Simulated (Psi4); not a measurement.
## SiH₃O₂: energy and gradient calculation

SiH₃O₂, multiplicity 2, SMILES [O][SiH2]O, computed with PBE/aug-cc-pCVDZ, UKS (Psi4 1.11).

The geometry comes from this level: PBE0-D4/def2-TZVP.

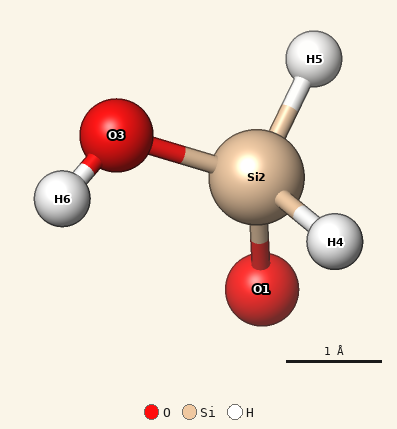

Fig. 1: The structure as given in the input (ball-and-stick view, seen at a tilt; atoms are numbered from 1 in the order of the input). Bond lengths as drawn: H–O 0.96 Å, H–Si 1.48 to 1.49 Å and O–Si 1.63 to 1.65 Å.

Input file (input.inp)
```
memory 1.6 GB

molecule m {
  0 2
  O     -1.671900    -0.490300     0.111200
  Si    -0.205500     0.160400    -0.263400
  O      0.949700     0.110200     0.888500
  H      0.117000    -0.700300    -1.441700
  H     -0.353500     1.594200    -0.594000
  H      1.206400    -0.738300     1.253100
}

set globals {
  basis aug-cc-pCVDZ
  reference uks
  scf_type mem_df
  screening schwarz
}

e, wfn = gradient("pbe", return_wfn=True)
print_variables()
```

Machine: 1 thread of AMD EPYC (Zen 5), 64 GiB of memory available, shared host.

Run as:
```bash
psi4 -i input.inp -o input.out -n 1
```

What the program printed
```
Psi4 1.11 release

gradient() will perform analytic gradient computation.

   => Loading Basis Set <=

    Name: AUG-CC-PCVDZ
    Role: ORBITAL
    Keyword: BASIS

         ---------------------------------------------------------
                                   SCF
                              UKS Reference
                        1 Threads,   1525 MiB Core
         ---------------------------------------------------------

  ==> Geometry <==

    Molecular point group: c1
    Full point group: C1

    Geometry (in Angstrom), charge = 0, multiplicity = 2:

       Center              X                  Y                   Z               Mass
    ------------   -----------------  -----------------  -----------------  -----------------
         O           -1.412759875940    -0.467513125974    -0.013141024275    15.994914619570
         SI           0.053640124060     0.183186874026    -0.387741024275    27.976926534650
         O            1.208840124060     0.132986874026     0.764158975725    15.994914619570
         H            0.376140124060    -0.677513125974    -1.566041024275     1.007825032230
         H           -0.094359875940     1.616986874026    -0.718341024275     1.007825032230
         H            1.465540124060    -0.715513125974     1.128758975725     1.007825032230

  Running in c1 symmetry.

  Rotational constants: A =      0.90392  B =      0.24532  C =      0.20984 [cm^-1]
  Rotational constants: A =  27098.87936  B =   7354.54608  C =   6290.94346 [MHz]
  Nuclear repulsion =  110.735256126197982

  Charge       = 0
  Multiplicity = 2
  Electrons    = 33
  Nalpha       = 17
  Nbeta        = 16

  ==> Algorithm <==

  SCF Algorithm Type is MEM_DF.
  DIIS enabled.
  MOM disabled.
  Fractional occupation disabled.
  Guess Type is SAD.
  Energy threshold   = 1.00e-08
  Density threshold  = 1.00e-08
  Integral threshold = 1.00e-12

  ==> Primary Basis <==

  Basis Set: AUG-CC-PCVDZ
    Blend: AUG-CC-PCVDZ
    Number of shells: 51
    Number of basis functions: 117
    Number of Cartesian functions: 124
    Spherical Harmonics?: true
    Max angular momentum: 2

  ==> DFT Potential <==

   => LibXC <=

    Version 7.1.2

   => Composite Functional: PBE <=

    PBE GGA Exchange-Correlation Functional

    Deriv               =              1
    GGA                 =           TRUE
    Meta                =          FALSE

    Exchange Hybrid     =          FALSE
    MP2 Hybrid          =          FALSE

   => Exchange Functionals <=

    1.0000     XC_GGA_X_PBE

   => Correlation Functionals <=

    1.0000     XC_GGA_C_PBE

   => LibXC Density Thresholds  <==

    XC_GGA_C_PBE:  1.00E-12
    XC_GGA_X_PBE:  1.00E-15

   => Molecular Quadrature <=

    Radial Scheme          =       TREUTLER
    Pruning Scheme         =           NONE
    Nuclear Scheme         =       TREUTLER

    Blocking Scheme        =         OCTREE
    BS radius alpha        =              1
    Pruning alpha          =              1
    Radial Points          =             75
    Spherical Points       =            302
    Total Points           =         131940
    Total Blocks           =           1043
    Max Points             =            256
    Max Functions          =            113
    Weights Tolerance      =       1.00E-15

   => Loading Basis Set <=

    Name: (AUG-CC-PCVDZ AUX)
    Role: JKFIT
    Keyword: DF_BASIS_SCF

  ==> Integral Setup <==

  DFHelper Memory: AOs need 0.038 GiB; user supplied 0.741 GiB.
  SCF_SUBTYPE=INCORE selected. In-core MEM_DF algorithm will be used.
  Using in-core AOs.

  ==> MemDFJK: Density-Fitted J/K Matrices <==

    J tasked:                   Yes
    K tasked:                    No
    wK tasked:                   No
    Memory [MiB]:               759
    Algorithm:                 Core
    Schwarz Cutoff:           1E-12
    Mask sparsity (%):       1.3295
    Fitting Condition:        1E-10

   => Auxiliary Basis Set <=

  Basis Set: (AUG-CC-PCVDZ AUX)
    Blend: DEF2-UNIVERSAL-JKFIT
    Number of shells: 106
    Number of basis functions: 336
    Number of Cartesian functions: 401
    Spherical Harmonics?: true
    Max angular momentum: 4

  Cached 100.0% of DFT collocation blocks in 0.376 [GiB].

  Minimum eigenvalue in the overlap matrix is 6.8991613737E-04.
  Reciprocal condition number of the overlap matrix is 8.4542481086E-05.
    Using symmetric orthogonalization.

  ==> Pre-Iterations <==

  SCF Guess: Superposition of Atomic Densities via on-the-fly atomic UHF (no occupation information).

   -------------------------
    Irrep   Nso     Nmo
   -------------------------
     A        117     117
   -------------------------
    Total     117     117
   -------------------------

  ==> Iterations <==

                           Total Energy        Delta E     RMS |[F,P]|

   @DF-UKS iter SAD:  -440.91893521617089   -4.40919e+02   0.00000e+00
   @DF-UKS iter   1:  -441.03959843728921   -1.20663e-01   8.83100e-03 ADIIS/DIIS
   @DF-UKS iter   2:  -437.45674479638939    3.58285e+00   2.27661e-02 ADIIS/DIIS
   @DF-UKS iter   3:  -441.17727874545392   -3.72053e+00   6.16087e-03 ADIIS/DIIS
   @DF-UKS iter   4:  -441.25230161506067   -7.50229e-02   5.72004e-03 ADIIS/DIIS
   @DF-UKS iter   5:  -441.43150812841827   -1.79207e-01   1.44499e-03 ADIIS/DIIS
   @DF-UKS iter   6:  -441.44723850387822   -1.57304e-02   2.65169e-04 ADIIS/DIIS
   @DF-UKS iter   7:  -441.44771972653837   -4.81223e-04   8.13964e-05 DIIS
   @DF-UKS iter   8:  -441.44778416539600   -6.44389e-05   2.52355e-05 DIIS
   @DF-UKS iter   9:  -441.44778993310445   -5.76771e-06   8.50599e-06 DIIS
   @DF-UKS iter  10:  -441.44779097356428   -1.04046e-06   3.74443e-06 DIIS
   @DF-UKS iter  11:  -441.44779128464359   -3.11079e-07   1.92875e-06 DIIS
   @DF-UKS iter  12:  -441.44779137750504   -9.28615e-08   6.86931e-07 DIIS
   @DF-UKS iter  13:  -441.44779138767126   -1.01662e-08   3.09435e-07 DIIS
   @DF-UKS iter  14:  -441.44779138838680   -7.15545e-10   9.44553e-08 DIIS
   @DF-UKS iter  15:  -441.44779138844996   -6.31530e-11   9.05974e-09 DIIS
  Energy and wave function converged.

  ==> Post-Iterations <==

   Electrons on quadrature grid:
      Nalpha   =   17.0000108471 ; deviation = 1.085e-05
      Nbeta    =   16.0000088678 ; deviation = 8.868e-06
      Ntotal   =   33.0000197149 ; deviation = 1.971e-05

   @Spin Contamination Metric:   3.545800608E-03
   @S^2 Expected:                7.500000000E-01
   @S^2 Observed:                7.535458006E-01
   @S   Expected:                5.000000000E-01
   @S   Observed:                5.000000000E-01

    Orbital Energies [Eh]
    ---------------------

    Alpha Occupied:

       1A    -65.453406     2A    -18.805742     3A    -18.789944
       4A     -5.101074     5A     -3.511579     6A     -3.510890
       7A     -3.509429     8A     -0.948878     9A     -0.893385
      10A     -0.535535    11A     -0.440538    12A     -0.381682
      13A     -0.363033    14A     -0.341076    15A     -0.308934
      16A     -0.292756    17A     -0.282267

    Alpha Virtual:

      18A     -0.038025    19A     -0.014080    20A     -0.002756
      21A      0.014415    22A      0.020638    23A      0.038737
      24A      0.053278    25A      0.061760    26A      0.077537
      27A      0.095593    28A      0.101645    29A      0.102838
      30A      0.110247    31A      0.131427    32A      0.150059
      33A      0.165375    34A      0.177142    35A      0.185770
      36A      0.209120    37A      0.220182    38A      0.233247
      39A      0.241024    40A      0.254701    41A      0.274570
      42A      0.289979    43A      0.320996    44A      0.328317
      45A      0.333922    46A      0.375750    47A      0.405647
      48A      0.413966    49A      0.433774    50A      0.451896
      51A      0.485623    52A      0.494801    53A      0.510893
      54A      0.551029    55A      0.559176    56A      0.578519
      57A      0.655619    58A      0.723626    59A      0.734275
      60A      0.745912    61A      0.753896    62A      0.841771
      63A      0.860957    64A      0.904314    65A      0.927241
      66A      0.949959    67A      0.980731    68A      0.999539
      69A      1.026756    70A      1.079849    71A      1.107509
      72A      1.150614    73A      1.173480    74A      1.183993
      75A      1.280856    76A      1.333526    77A      1.394184
      78A      1.416072    79A      1.545240    80A      1.606013
      81A      1.717366    82A      1.760347    83A      1.802946
      84A      1.890488    85A      2.001779    86A      2.016431
      87A      2.088499    88A      2.194962    89A      2.230258
      90A      2.499715    91A      3.103750    92A      3.128219
      93A      3.157172    94A      3.175564    95A      3.191714
      96A      3.213486    97A      3.235030    98A      3.243069
      99A      3.292549   100A      3.706641   101A      6.600216
     102A      6.692193   103A      6.971865   104A      9.523961
     105A      9.534133   106A      9.544369   107A      9.547126
     108A      9.550742   109A     10.833031   110A     33.025186
     111A     33.199348   112A     37.631470   113A     37.652723
     114A     37.715061   115A     37.868141   116A     37.961193
     117A     38.317681

    Beta Occupied:

       1A    -65.453607     2A    -18.789894     3A    -18.787275
       4A     -5.101348     5A     -3.511937     6A     -3.511220
       7A     -3.509727     8A     -0.948045     9A     -0.849121
      10A     -0.532876    11A     -0.430571    12A     -0.367077
      13A     -0.351039    14A     -0.319449    15A     -0.293660
      16A     -0.265980

    Beta Virtual:

      17A     -0.232200    18A     -0.036848    19A     -0.011103
      20A     -0.000027    21A      0.015987    22A      0.022707
      23A      0.043234    24A      0.055393    25A      0.063092
      26A      0.079601    27A      0.098063    28A      0.104791
      29A      0.106596    30A      0.117337    31A      0.133054
      32A      0.152634    33A      0.167791    34A      0.183128
      35A      0.187895    36A      0.210577    37A      0.222648
      38A      0.237059    39A      0.244097    40A      0.258835
      41A      0.275734    42A      0.294277    43A      0.325902
      44A      0.332196    45A      0.338543    46A      0.377948
      47A      0.409970    48A      0.417450    49A      0.436323
      50A      0.454320    51A      0.489569    52A      0.497284
      53A      0.515899    54A      0.554489    55A      0.561692
      56A      0.582853    57A      0.657078    58A      0.729524
      59A      0.738232    60A      0.750864    61A      0.757357
      62A      0.858718    63A      0.870164    64A      0.916431
      65A      0.936608    66A      0.959958    67A      0.998250
      68A      1.010860    69A      1.032578    70A      1.093803
      71A      1.115462    72A      1.152935    73A      1.191480
      74A      1.201928    75A      1.300801    76A      1.340861
      77A      1.412506    78A      1.425863    79A      1.559713
      80A      1.621448    81A      1.729358    82A      1.768918
      83A      1.812490    84A      1.899932    85A      2.006283
      86A      2.028291    87A      2.092663    88A      2.205549
      89A      2.243173    90A      2.501466    91A      3.142727
      92A      3.168207    93A      3.190393    94A      3.197306
      95A      3.212019    96A      3.241567    97A      3.251348
      98A      3.252501    99A      3.310479   100A      3.706870
     101A      6.600539   102A      6.691950   103A      6.971603
     104A      9.523784   105A      9.533999   106A      9.544201
     107A      9.546955   108A      9.550539   109A     10.832526
     110A     33.049940   111A     33.199700   112A     37.656362
     113A     37.677974   114A     37.721071   115A     37.872348
     116A     37.969194   117A     38.317740

    Final Occupation by Irrep:
              A
    DOCC [    16 ]
    SOCC [     1 ]
    NA   [    17 ]
    NB   [    16 ]

  @DF-UKS Final Energy:  -441.44779138844996

   => Energetics <=

    Nuclear Repulsion Energy =            110.7352561261979815
    One-Electron Energy =                -830.2141144086858731
    Two-Electron Energy =                 316.9261516991863346
    DFT Exchange-Correlation Energy =     -38.8950848051484286
    Empirical Dispersion Energy =           0.0000000000000000
    VV10 Nonlocal Energy =                  0.0000000000000000
    Total Energy =                       -441.4477913884499571

  UHF NO Occupations:
  HONO-2 :   15  A 1.9996594
  HONO-1 :   16  A 1.9991310
  HONO-0 :   17  A 1.0000000
  LUNO+0 :   18  A 0.0008690
  LUNO+1 :   19  A 0.0003406
  LUNO+2 :   20  A 0.0002951
  LUNO+3 :   21  A 0.0001637

Computation Completed

Properties will be evaluated at   0.000000,   0.000000,   0.000000 [a0]

Properties computed using the SCF density matrix

 Multipole Moments:

 ------------------------------------------------------------------------------------
     Multipole            Electronic (a.u.)      Nuclear  (a.u.)        Total (a.u.)
 ------------------------------------------------------------------------------------

 L = 1.  Multiply by 2.5417464519 to convert [e a0] to [Debye]
 Dipole X            :         -0.9164994            1.6382491            0.7217498
 Dipole Y            :         -0.3653472            0.2123426           -0.1530047
 Dipole Z            :          0.9233226           -1.0882060           -0.1648833
 Magnitude           :                                                    0.7559892

 ------------------------------------------------------------------------------------

	total time  =         11 seconds =       0.18 minutes

         ------------------------------------------------------------
                                   SCF GRAD
         ------------------------------------------------------------

  ==> Geometry <==

    Molecular point group: c1
    Full point group: C1

    Geometry (in Angstrom), charge = 0, multiplicity = 2:

       Center              X                  Y                   Z               Mass
    ------------   -----------------  -----------------  -----------------  -----------------
         O           -1.412759875940    -0.467513125974    -0.013141024275    15.994914619570
         SI           0.053640124060     0.183186874026    -0.387741024275    27.976926534650
         O            1.208840124060     0.132986874026     0.764158975725    15.994914619570
         H            0.376140124060    -0.677513125974    -1.566041024275     1.007825032230
         H           -0.094359875940     1.616986874026    -0.718341024275     1.007825032230
         H            1.465540124060    -0.715513125974     1.128758975725     1.007825032230

  Nuclear repulsion =  110.735256126197982

  ==> Basis Set <==

  Basis Set: AUG-CC-PCVDZ
    Blend: AUG-CC-PCVDZ
    Number of shells: 51
    Number of basis functions: 117
    Number of Cartesian functions: 124
    Spherical Harmonics?: true
    Max angular momentum: 2

  ==> DFJKGrad: Density-Fitted SCF Gradients <==

    Gradient:                    1
    J tasked:                  Yes
    K tasked:                   No
    wK tasked:                  No
    Integrals threads:           1
    Memory [MiB]:             1144
    Schwarz Cutoff:          1E-12
    Fitting Condition:       1E-10

   => Auxiliary Basis Set <=

  Basis Set: (AUG-CC-PCVDZ AUX)
    Blend: DEF2-UNIVERSAL-JKFIT
    Number of shells: 106
    Number of basis functions: 336
    Number of Cartesian functions: 401
    Spherical Harmonics?: true
    Max angular momentum: 4

  ==> DFT Potential <==

   => LibXC <=

    Version 7.1.2

   => Composite Functional: PBE <=

    PBE GGA Exchange-Correlation Functional

    Deriv               =              1
    GGA                 =           TRUE
    Meta                =          FALSE

    Exchange Hybrid     =          FALSE
    MP2 Hybrid          =          FALSE

   => Exchange Functionals <=

    1.0000     XC_GGA_X_PBE

   => Correlation Functionals <=

    1.0000     XC_GGA_C_PBE

   => LibXC Density Thresholds  <==

    XC_GGA_C_PBE:  1.00E-12
    XC_GGA_X_PBE:  1.00E-15

   => Molecular Quadrature <=

    Radial Scheme          =       TREUTLER
    Pruning Scheme         =           NONE
    Nuclear Scheme         =       TREUTLER

    Blocking Scheme        =         OCTREE
    BS radius alpha        =              1
    Pruning alpha          =              1
    Radial Points          =             75
    Spherical Points       =            302
    Total Points           =         131940
    Total Blocks           =           1043
    Max Points             =            256
    Max Functions          =            113
    Weights Tolerance      =       1.00E-15

  -Total Gradient:
     Atom            X                  Y                   Z
    ------   -----------------  -----------------  -----------------
       1        0.018293250721     0.008668854346    -0.001181776171
       2        0.011760781115    -0.004851627420     0.012744321720
       3       -0.024669586453    -0.011325752598    -0.018093800396
       4       -0.002033190664     0.005179393324     0.008535145742
       5       -0.000486087388    -0.008524767573     0.003217385353
       6       -0.003060418712     0.010857834844    -0.004944040739

	total time  =          1 seconds =       0.02 minutes

  Variable Map:
  ----------------------------------------------------------------------------
  "CURRENT ENERGY"              =>    -441.447791388450
  "CURRENT REFERENCE ENERGY"    =>    -441.447791388450
  "DD SOLVATION ENERGY"         =>       0.000000000000
  "DFT FUNCTIONAL TOTAL ENERGY" =>    -441.447791388450
  "DFT TOTAL ENERGY"            =>    -441.447791388450
  "DFT VV10 ENERGY"             =>       0.000000000000
  "DFT XC ENERGY"               =>     -38.895084805148
  "GRID ELECTRONS ALPHA"        =>      17.000010847105
  "GRID ELECTRONS BETA"         =>      16.000008867835
  "GRID ELECTRONS TOTAL"        =>      33.000019714940
  "NUCLEAR REPULSION ENERGY"    =>     110.735256126198
  "ONE-ELECTRON ENERGY"         =>    -830.214114408686
  "PCM POLARIZATION ENERGY"     =>       0.000000000000
  "PE ENERGY"                   =>       0.000000000000
  "SCF ITERATION ENERGY"        =>    -441.447791388450
  "SCF ITERATIONS"              =>      15.000000000000
  "SCF TOTAL ENERGY"            =>    -441.447791388450
  "TWO-ELECTRON ENERGY"         =>     316.926151699186
  "XC GRID RADIAL POINTS"       =>      75.000000000000
  "XC GRID SPHERICAL POINTS"    =>     302.000000000000
  "XC GRID TOTAL POINTS"        =>  131940.000000000000

  Array Variable Map:
  ----------------------------------------------------------------------------
  "CURRENT DIPOLE"              =>       0.721749754414 ... -0.164883332036 1 by 3
  "CURRENT GRADIENT"            =>       0.018293250721 ... -0.004944040739 6 by 3
  "DFT TOTAL GRADIENT"          =>       0.018293250721 ... -0.004944040739 6 by 3
  "SCF DIPOLE"                  =>       0.721749754414 ... -0.164883332036 1 by 3
  "SCF TOTAL ENERGIES"          =>    -440.918935216171 ... -441.447791388450 1 by 16
  "SCF TOTAL GRADIENT"          =>       0.018293250721 ... -0.004944040739 6 by 3

    Psi4 run time: 0:00:12.08
```

Summary

- outcome: converged
- total energy: −441.447791 hartree
- basis functions: 117
- largest force: 1.678 eV/Å
- ⟨S²⟩: 0.754
- dipole moment: 1.92 D
- wall time: 13 s
- peak memory: 0.66 GiB

Settings chosen away from the usual ones: screening set to schwarz.
